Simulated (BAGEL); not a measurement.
**HF/STO-3G (density fitting with qzvpp-jkfit) run of BCl3F− (SMILES F[B-](Cl)(Cl)Cl)**

Aim: the energy change on altering one bond length of BCl3F− at HF/STO-3G (density fitting with qzvpp-jkfit), from 2 runs. 

The results are computed with BAGEL 1.2.2.

2 further runs of the same task are left out: 1 that didn't finish, 1 set aside as unsound or not needed.

## (1) The molecule

BCl3F− has 5 atoms, charge -1, and is taken as a singlet. SMILES: `F[B-](Cl)(Cl)Cl`. The shape is that of a GFN2-xTB optimisation.

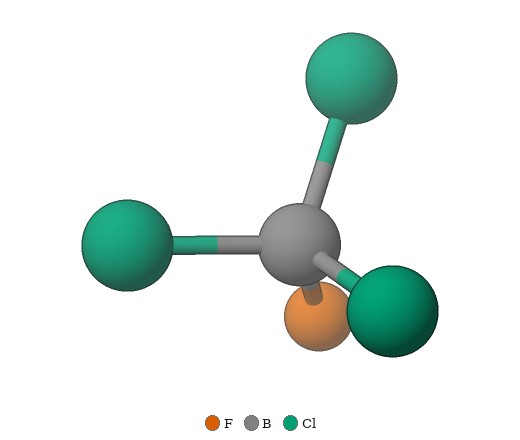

The structure, seen from a chosen angle (fluorine orange, boron grey, chlorine teal).

## (2) The energy at HF/STO-3G (density fitting with qzvpp-jkfit)

The input, input.json:

```json
{ "bagel" : [

{
  "title" : "molecule",
  "basis" : "sto-3g",
  "df_basis" : "qzvpp-jkfit",
  "angstrom" : true,
  "geometry" : [
    { "atom" : "F", "xyz" : [    0.869080,   -0.917170,    0.738550 ] },
    { "atom" : "B", "xyz" : [    0.058880,   -0.062460,    0.047650 ] },
    { "atom" : "Cl", "xyz" : [   -1.256120,    0.596740,    1.187520 ] },
    { "atom" : "Cl", "xyz" : [   -0.741290,   -0.969790,   -1.360090 ] },
    { "atom" : "Cl", "xyz" : [    1.069450,    1.352680,   -0.613630 ] }
  ]
},
{ "title" : "hf", "charge" : -1 },
{ "title" : "print", "file" : "orbitals.molden", "orbitals" : true }

]}
```

Started as:

```sh
$ BAGEL_NUM_THREADS=1 BAGEL input.json > input.out
```

Log:

```text
* using 1 threads per process

  ===============================================================
  ===============================================================

  *** Geometry ***

  { "atom" : "F", "xyz" : [      1.642323,     -1.733200,      1.395657 ] },
  { "atom" : "B", "xyz" : [      0.111267,     -0.118032,      0.090045 ] },
  { "atom" : "Cl", "xyz" : [     -2.373723,      1.127675,      2.244088 ] },
  { "atom" : "Cl", "xyz" : [     -1.400835,     -1.832637,     -2.570198 ] },
  { "atom" : "Cl", "xyz" : [      2.020968,      2.556195,     -1.159593 ] },

  Number of auxiliary basis functions:      536

  Since a DF basis is specified, we compute 2- and 3-index integrals:
    o Being stored without compression. Storage requirement is 0.006 GB

  Number of basis functions:       37
  Number of electrons      :       65

    * METHOD: MOLECULE                             0.18

  *** RHF ***

  === Nuclear Repulsion ===
   332.8466766716

      * DIIS with orbital gradients will be used.

  === RHF iteration (sto-3g) ===
      0      -1486.21708742          0.01525277           0.05
      1      -1486.32196116          0.00407062           0.04
      2      -1486.32919776          0.00059169           0.04
      3      -1486.32948568          0.00008067           0.04
      4      -1486.32949182          0.00002231           0.04
      5      -1486.32949225          0.00000184           0.04
      6      -1486.32949226          0.00000037           0.04
      7      -1486.32949226          0.00000005           0.04
      8      -1486.32949226          0.00000001           0.04
    * SCF iteration converged.

    * Permanent dipole moment:
           (   -0.203854,     0.219822,    -0.163513) a.u.

    * METHOD: HF                                   0.46

    * METHOD: PRINT                                0.00

  ===============================================================
```

It took 1 s on 1 thread of Intel Xeon Platinum 8488C (Sapphire Rapids), shared host; peak memory 0.078 GiB.

## (3) The distorted shape, same level

The input, hf.json:

```json
{ "bagel" : [

{
  "title" : "molecule",
  "basis" : "sto-3g",
  "df_basis" : "qzvpp-jkfit",
  "angstrom" : true,
  "geometry" : [
    { "atom" : "F", "xyz" : [       1.921094,      -1.444537,      -0.173358 ] },
    { "atom" : "B", "xyz" : [       1.110894,      -0.589827,      -0.864258 ] },
    { "atom" : "Cl", "xyz" : [      -1.256120,       0.596740,       1.187520 ] },
    { "atom" : "Cl", "xyz" : [       0.310724,      -1.497157,      -2.271998 ] },
    { "atom" : "Cl", "xyz" : [       2.121464,       0.825313,      -1.525538 ] }
  ]
},

{ "title" : "hf", "charge" : -1 },

{ "title" : "print", "file" : "orbitals.molden", "orbitals" : true }

]}
```

Started as:

```sh
$ BAGEL_NUM_THREADS=1 BAGEL hf.json > hf.out
```

Log:

```text
* using 1 threads per process

  ===============================================================
  ===============================================================

  *** Geometry ***

  { "atom" : "F", "xyz" : [      3.630342,     -2.729779,     -0.327599 ] },
  { "atom" : "B", "xyz" : [      2.099285,     -1.114611,     -1.633211 ] },
  { "atom" : "Cl", "xyz" : [     -2.373723,      1.127675,      2.244088 ] },
  { "atom" : "Cl", "xyz" : [      0.587183,     -2.829217,     -4.293454 ] },
  { "atom" : "Cl", "xyz" : [      4.008986,      1.559616,     -2.882849 ] },

  Number of auxiliary basis functions:      536

  Since a DF basis is specified, we compute 2- and 3-index integrals:
    o Being stored without compression. Storage requirement is 0.006 GB

  Number of basis functions:       37
  Number of electrons      :       65

    * METHOD: MOLECULE                             0.25

  *** RHF ***

  === Nuclear Repulsion ===
   281.4598330667

      * DIIS with orbital gradients will be used.

  === RHF iteration (sto-3g) ===
      0      -1486.03846152          0.01658938           0.05
      1      -1486.16217367          0.00699474           0.04
      2      -1486.18010424          0.00079792           0.04
      3      -1486.18070676          0.00013954           0.04
      4      -1486.18072935          0.00003032           0.04
      5      -1486.18073028          0.00000713           0.04
      6      -1486.18073034          0.00000226           0.04
      7      -1486.18073034          0.00000068           0.04
      8      -1486.18073034          0.00000014           0.04
      9      -1486.18073034          0.00000004           0.04
     10      -1486.18073034          0.00000001           0.04
     11      -1486.18073034          0.00000000           0.04
    * SCF iteration converged.

    * Permanent dipole moment:
           (   -2.507095,     1.314405,     2.013548) a.u.

    * METHOD: HF                                   0.60

    * METHOD: PRINT                                0.00

  ===============================================================
```

Run time: 1.3 s. Hardware: 1 thread of Intel Xeon Platinum 8488C (Sapphire Rapids), shared host; peak memory 0.078 GiB.

## (4) Results

Level: HF/STO-3G (density fitting with qzvpp-jkfit).

| quantity | value |
| --- | --- |
| first shape: total energy | -1486.32949 Eh |
| first shape: HOMO energy | -4.41 eV |
| first shape: LUMO energy | 17.07 eV |
| first shape: HOMO–LUMO gap (to an unbound level, set by the basis) | 21.48 eV |
| distorted shape: total energy | -1486.18073 Eh |
| distorted shape: HOMO energy | -0.34 eV |
| distorted shape: LUMO energy | 7.55 eV |
| distorted shape: HOMO–LUMO gap (to an unbound level, set by the basis) | 7.88 eV |
| energy change with the B2–Cl3 bond stretched from 1.861 to 3.350 Å | 4.048 eV |

In words: With the B2–Cl3 bond stretched from 1.861 to 3.350 Å the energy rises by 4.05 eV (391 kJ/mol). The first shape isn't relaxed at this level, so the change isn't measured from a minimum. The minimal basis adds a large error of its own.
